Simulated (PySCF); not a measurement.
**C2H10OPSi3 (doublet): density, localisation and related maps**

```xyz
17

C     0.2580   -1.9883    2.2244
C     0.5577   -1.7412    1.0073
Si   -0.0082   -0.1576   -0.0184
Si   -1.8713    0.8335    1.0096
P    -0.5165   -1.1488   -2.0156
Si    1.9186    1.1000   -0.4828
O     1.7573    1.7482   -1.9669
H    -0.3015   -1.5032    2.9932
H     1.1559   -2.4081    0.4001
H    -1.4510    1.8986    1.9238
H    -2.6573   -0.1299    1.7873
H    -2.8007    1.4366    0.0466
H    -1.1956   -0.0421   -2.4953
H    -1.6867   -1.7436   -1.5828
H     3.1695    0.3341   -0.4152
H     2.0311    2.3106    0.3212
H     1.6337    1.2130   -2.7462
```

Geometry: GFN2-xTB.

Computed with UKS B3LYP, pcH-1 on C H O P Si, non-relativistic, mean-field spin-orbit, GIAO in PySCF 2.14.0, density-fitted response routines.

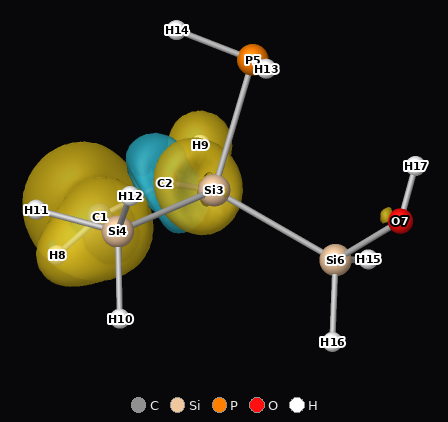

Figure 1. Isosurfaces of the spin density (α minus β) at +0.02 (yellow) and −0.02 e/Å³ (cyan), seen from one side.

Question: Describe the spin distribution.

Answer: The unpaired spin (1 electron) lies mostly on C1 (about 0.7) and Si3 (about 0.1), in electrons by Hirshfeld's partition.

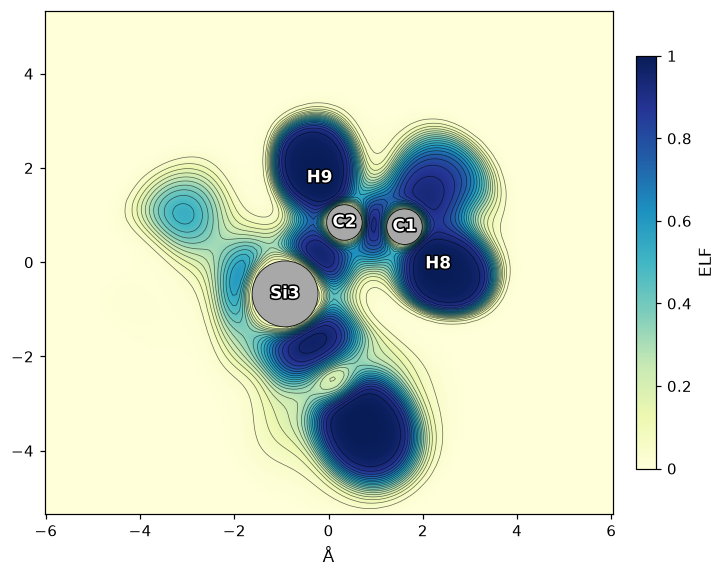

Figure 2. ELF on the plane of atoms C2, C1 and H8. Grey discs cover the atomic cores.

Question: Interpret the plot.

Answer:
- The section cuts through C, Si and H sites.
- C–C (1.28 Å): the ELF peaks at about 0.90 between the atoms: a short, multiple covalent bond.
- C–Si (1.97 Å): the ELF peaks at about 0.95 between the atoms; a covalent bond.
- C–H (1.07 Å): the ELF climbs to about 1 towards the hydrogen, as it does in any bond to H; an ordinary covalent bond to hydrogen.
- The ELF also peaks beside C1, away from the bonds: non-bonding electrons, paired or unpaired.

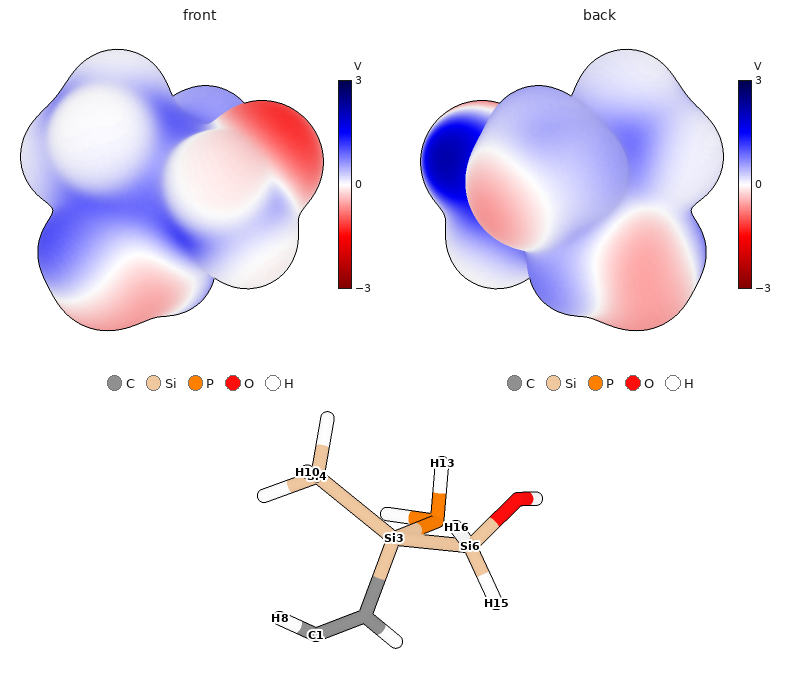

Figure 3. The electrostatic potential painted on the density surface at 0.001 e/bohr³, seen from the front and from behind; the colour scale runs from red (negative) to blue (positive). The bare structure is drawn below in the same view.

Question: Where is the surface potential most negative and most positive?

Answer: The most negative region (about −1.2 V, or −28 kcal/mol for a unit charge) lies over O7, the most positive (about +2.1 V, or +48 kcal/mol for a unit charge) over H17. O7 is a likely acceptor of a hydrogen bond.

Run time: the PySCF run behind this (17 atoms in its input) needed 2.1 min of wall time on one thread of Arm Neoverse V2, with a peak memory of 1.2 GiB. The host was shared with other jobs.
